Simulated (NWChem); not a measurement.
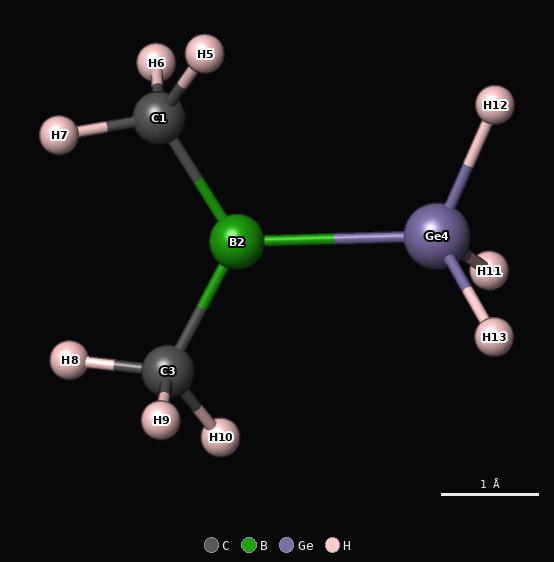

The structure as given in the input (ball-and-stick view, seen at a tilt; atoms are numbered from 1 in the order of the input). Sticks mark near contacts. Bond lengths as drawn: B–C 1.56 Å, B–Ge 2.08 Å, C–H 1.09 to 1.10 Å and Ge–H 1.54 Å.

**Energy and gradient calculation of C₂H₉BGe (part 1 of 2)**

The run: energy and gradient calculation of C₂H₉BGe. Method and program: HF/def2-SVP, RHF (NWChem 7.3.0).

The geometry comes from this level: PBE0-D4/def2-TZVP.

**The program's output**
```
Northwest Computational Chemistry Package (NWChem) 7.3.0
             --------------------------------------------------------

           Job information
           ---------------

    nwchem branch   = 7.3.0
    use scalapack   = T
    input           = c2h9bge.nw
    prefix          = c2h9bge.
    data base       = ./c2h9bge.db
    status          = startup
    nproc           =        1

           Memory information
           ------------------

    heap     =     72089594 doubles =      550.0 Mbytes
    stack    =     72089599 doubles =      550.0 Mbytes
    global   =    144179200 doubles =     1100.0 Mbytes (distinct from heap & stack)
    total    =    288358393 doubles =     2200.0 Mbytes
    verify   = yes
    hardfail = no

           Directory information
           ---------------------

  0 permanent = .
  0 scratch   = .

                                NWChem Input Module
                                -------------------

                                    C2H9BGe hf
                                    ----------

                             Geometry "geometry" -> ""
                             -------------------------

 Output coordinates in a.u. (scale by  1.000000000 to convert to a.u.)

  No.       Tag          Charge          X              Y              Z
 ---- ---------------- ---------- -------------- -------------- --------------
    1 C                    6.0000    -0.34185146     3.02658536    -0.91406053
    2 B                    5.0000     0.21561775     0.32446598     0.11319459
    3 C                    6.0000     2.40656622    -0.16497309     2.02106209
    4 Ge                  32.0000    -1.97570866    -2.71969384    -1.06145916
    5 H                    1.0000    -1.01799546     3.08989119    -2.86350200
    6 H                    1.0000    -1.93356777     3.72294944     0.23659371
    7 H                    1.0000     1.20281068     4.37603879    -0.65913647
    8 H                    1.0000     2.95099632     1.50233227     3.11559146
    9 H                    1.0000     4.05006103    -0.63173544     0.82826696
   10 H                    1.0000     2.15220908    -1.77728742     3.28321017
   11 H                    1.0000    -3.35218517    -3.95557472     1.19562972
   12 H                    1.0000    -4.00659733    -2.04430572    -3.04019139
   13 H                    1.0000    -0.31161584    -4.81464422    -2.22704224

      Atomic Mass
      -----------

      C                 12.000000
      B                 11.009310
      Ge                73.921900
      H                  1.007825

 Effective nuclear repulsion energy (a.u.)     237.9484398807

            Nuclear Dipole moment (a.u.)
            ----------------------------
        X                 Y               Z
 ---------------- ---------------- ----------------
   -50.0221842700   -68.7705351900   -26.8892908900

            XYZ format geometry
            -------------------
    13
 geometry
 C                    -0.18090002     1.60160011    -0.48370004
 B                     0.11410001     0.17170001     0.05990000
 C                     1.27350009    -0.08730001     1.06950008
 Ge                   -1.04550007    -1.43920010    -0.56170004
 H                    -0.53870004     1.63510012    -1.51530011
 H                    -1.02320007     1.97010014     0.12520001
 H                     0.63650005     2.31570017    -0.34880002
 H                     1.56160011     0.79500006     1.64870012
 H                     2.14320015    -0.33430002     0.43830003
 H                     1.13890008    -0.94050007     1.73740013
 H                    -1.77390013    -2.09320015     0.63270005
 H                    -2.12020015    -1.08180008    -1.60880012
 H                    -0.16490001    -2.54780018    -1.17850009

 ==============================================================================
                                internuclear distances
 ------------------------------------------------------------------------------
       center one      |      center two      | atomic units |       a.u.
 ------------------------------------------------------------------------------
    2 B                |   1 C                |     2.94406  |     2.94406
    3 C                |   2 B                |     2.94614  |     2.94614
    4 Ge               |   2 B                |     3.93047  |     3.93047
    5 H                |   1 C                |     2.06434  |     2.06434
    6 H                |   1 C                |     2.08386  |     2.08386
    7 H                |   1 C                |     2.06688  |     2.06688
    8 H                |   3 C                |     2.06744  |     2.06744
    9 H                |   3 C                |     2.08368  |     2.08368
   10 H                |   3 C                |     2.06332  |     2.06332
   11 H                |   4 Ge               |     2.91831  |     2.91831
   12 H                |   4 Ge               |     2.91480  |     2.91480
   13 H                |   4 Ge               |     2.91832  |     2.91832
 ------------------------------------------------------------------------------
                         number of included internuclear distances:         12
 ==============================================================================

 ==============================================================================
                                 internuclear angles
 ------------------------------------------------------------------------------
        center 1       |       center 2       |       center 3       |  degrees
 ------------------------------------------------------------------------------
    2 B                |   1 C                |   5 H                |   114.81
    2 B                |   1 C                |   6 H                |   104.99
    2 B                |   1 C                |   7 H                |   114.50
    5 H                |   1 C                |   6 H                |   105.13
    5 H                |   1 C                |   7 H                |   109.95
    6 H                |   1 C                |   7 H                |   106.53
    1 C                |   2 B                |   3 C                |   121.28
    1 C                |   2 B                |   4 Ge               |   120.07
    3 C                |   2 B                |   4 Ge               |   118.65
    2 B                |   3 C                |   8 H                |   113.87
    2 B                |   3 C                |   9 H                |   104.66
    2 B                |   3 C                |  10 H                |   115.74
    8 H                |   3 C                |   9 H                |   106.02
    8 H                |   3 C                |  10 H                |   109.80
    9 H                |   3 C                |  10 H                |   105.80
    2 B                |   4 Ge               |  11 H                |   111.09
    2 B                |   4 Ge               |  12 H                |   114.32
    2 B                |   4 Ge               |  13 H                |   110.94
   11 H                |   4 Ge               |  12 H                |   107.13
   11 H                |   4 Ge               |  13 H                |   105.89
   12 H                |   4 Ge               |  13 H                |   107.01
 ------------------------------------------------------------------------------
                            number of included internuclear angles:         21
 ==============================================================================

 Summary of "ao basis" -> "" (spherical)
 ------------------------------------------------------------------------------
       Tag                 Description            Shells   Functions and Types
 ---------------- ------------------------------  ------  ---------------------
 *                          def2-SVP                  on all atoms

                      Basis "ao basis" -> "ao basis" (spherical)
                      -----
  [basis functions not shown]

 Summary of "ao basis" -> "ao basis" (spherical)
 ------------------------------------------------------------------------------
       Tag                 Description            Shells   Functions and Types
 ---------------- ------------------------------  ------  ---------------------
 C                          def2-SVP                 6       14   3s2p1d
 B                          def2-SVP                 6       14   3s2p1d
 Ge                         def2-SVP                12       32   5s4p3d
 H                          def2-SVP                 3        5   2s1p

                                 NWChem SCF Module
                                 -----------------

                                    C2H9BGe hf

  ao basis        = "ao basis"
  functions       =   119
  atoms           =    13
  closed shells   =    29
  open shells     =     0
  charge          =   0.00
  wavefunction    = RHF
  input vectors   = atomic
  output vectors  = ./c2h9bge.movecs
  use symmetry    = F
  symmetry adapt  = F

 Summary of "ao basis" -> "ao basis" (spherical)
 ------------------------------------------------------------------------------
       Tag                 Description            Shells   Functions and Types
 ---------------- ------------------------------  ------  ---------------------
 C                          def2-SVP                 6       14   3s2p1d
 B                          def2-SVP                 6       14   3s2p1d
 Ge                         def2-SVP                12       32   5s4p3d
 H                          def2-SVP                 3        5   2s1p

 Forming initial guess at       0.1s

      Superposition of Atomic Density Guess
      -------------------------------------

 Sum of atomic energies:       -2179.29061716

      Non-variational initial energy
      ------------------------------

 Total energy =   -2181.636194
 1-e energy   =   -3505.164020
 2-e energy   =    1085.579386
 HOMO         =      -0.290128
 LUMO         =      -0.025771

 Starting SCF solution at       1.1s

 ----------------------------------------------
         Quadratically convergent ROHF

 Convergence threshold     :          1.000E-08
 Maximum no. of iterations :           80
 Final Fock-matrix accuracy:          1.000E-10
 ----------------------------------------------

              iter       energy          gnorm     gmax       time
             ----- ------------------- --------- --------- --------
                 1    -2180.6239895265  7.55D-01  1.47D-01      3.7
                 2    -2180.6751580864  2.35D-01  3.97D-02      6.2
                 3    -2180.6809359848  1.48D-02  3.52D-03     12.5
                 4    -2180.6809587477  6.26D-05  2.53D-05     28.0
                 5    -2180.6809587486  4.00D-09  1.28D-09     60.8

       Final RHF  results
       ------------------

         Total SCF energy =  -2180.680958748609
      One-electron energy =  -3509.896647961162
      Two-electron energy =   1091.267249331884
 Nuclear repulsion energy =    237.948439880669

        Time for solution =     59.7s

             Final eigenvalues
             -----------------

              1
    1 -405.1709
    2  -52.0994
    3  -46.2005
    4  -46.2004
    5  -46.2001
    6  -11.2096
    7  -11.2093
    8   -7.6074
    9   -7.1552
   10   -5.1336
   11   -5.1334
   12   -5.1321
   13   -1.6074
   14   -1.6074
   15   -1.6044
   16   -1.6031
   17   -1.6029
   18   -0.9683
   19   -0.9238
   20   -0.7239
   21   -0.6061
   22   -0.5767
   23   -0.5652
   24   -0.5520
   25   -0.5355
   26   -0.4737
   27   -0.4525
   28   -0.4460
   29   -0.3799
   30    0.0892
   31    0.1611
   32    0.1782
   33    0.2021
   34    0.2083
   35    0.2289
   36    0.2433
   37    0.2526
   38    0.2694
   39    0.2729

                       ROHF Final Molecular Orbital Analysis
                       -------------------------------------

 Vector   18  Occ=2.000000D+00  E=-9.683286D-01
              MO Center=  5.2D-01,  7.2D-01,  2.8D-01, r^2= 2.7D+00
   Bfn.  Coefficient  Atom+Function         Bfn.  Coefficient  Atom+Function
  ----- ------------  ---------------      ----- ------------  ---------------
     2      0.312738   1 C  s                30      0.314205   3 C  s
    16      0.224844   2 B  s                 1     -0.165965   1 C  s
    29     -0.166693   3 C  s

 Vector   19  Occ=2.000000D+00  E=-9.238019D-01
              MO Center=  5.4D-01,  7.6D-01,  2.8D-01, r^2= 3.2D+00
   Bfn.  Coefficient  Atom+Function         Bfn.  Coefficient  Atom+Function
  ----- ------------  ---------------      ----- ------------  ---------------
     2      0.331939   1 C  s                30     -0.330214   3 C  s
     1     -0.175019   1 C  s                29      0.174235   3 C  s

 Vector   20  Occ=2.000000D+00  E=-7.238935D-01
              MO Center= -8.9D-01, -1.2D+00, -4.7D-01, r^2= 2.7D+00
   Bfn.  Coefficient  Atom+Function         Bfn.  Coefficient  Atom+Function
  ----- ------------  ---------------      ----- ------------  ---------------
    46      0.575233   4 Ge s                45     -0.386379   4 Ge s
    16      0.164447   2 B  s               105      0.154096  11 H  s
   115      0.154315  13 H  s               110      0.153052  12 H  s

 Vector   21  Occ=2.000000D+00  E=-6.061002D-01
              MO Center=  2.7D-01,  3.5D-01,  1.6D-01, r^2= 3.7D+00
   Bfn.  Coefficient  Atom+Function         Bfn.  Coefficient  Atom+Function
  ----- ------------  ---------------      ----- ------------  ---------------
    16      0.366180   2 B  s                 5     -0.198639   1 C  py
    34     -0.192903   3 C  pz              100     -0.187915  10 H  s
    15      0.174525   2 B  s                75     -0.175274   5 H  s
     6      0.157749   1 C  pz

 Vector   22  Occ=2.000000D+00  E=-5.767411D-01
              MO Center=  3.8D-01,  6.0D-01,  2.0D-01, r^2= 4.4D+00
   Bfn.  Coefficient  Atom+Function         Bfn.  Coefficient  Atom+Function
  ----- ------------  ---------------      ----- ------------  ---------------
    33      0.247306   3 C  py               85      0.240706   7 H  s
    90      0.217557   8 H  s                 4      0.205605   1 C  px
   100     -0.163154  10 H  s                75     -0.153438   5 H  s

 Vector   23  Occ=2.000000D+00  E=-5.652462D-01
              MO Center=  5.7D-01,  7.7D-01,  2.9D-01, r^2= 3.5D+00
   Bfn.  Coefficient  Atom+Function         Bfn.  Coefficient  Atom+Function
  ----- ------------  ---------------      ----- ------------  ---------------
    34      0.252829   3 C  pz               95     -0.238464   9 H  s
    80      0.231889   6 H  s                 6      0.214351   1 C  pz
     4     -0.185681   1 C  px               90      0.154403   8 H  s

 Vector   24  Occ=2.000000D+00  E=-5.520278D-01
              MO Center=  6.1D-01,  7.8D-01,  3.4D-01, r^2= 3.6D+00
   Bfn.  Coefficient  Atom+Function         Bfn.  Coefficient  Atom+Function
  ----- ------------  ---------------      ----- ------------  ---------------
    33      0.246814   3 C  py               85     -0.235930   7 H  s
    90      0.234793   8 H  s                 5     -0.197925   1 C  py
   100     -0.185728  10 H  s                75      0.174707   5 H  s
    32      0.172956   3 C  px                6     -0.153972   1 C  pz
```

Run time: the NWChem run behind this (13 atoms in its input) took 80 s of wall time on one thread of AMD EPYC 7R43 (Zen 3). Command: `nwchem c2h9bge.nw > c2h9bge.out`. The host was shared, so the time is rough.
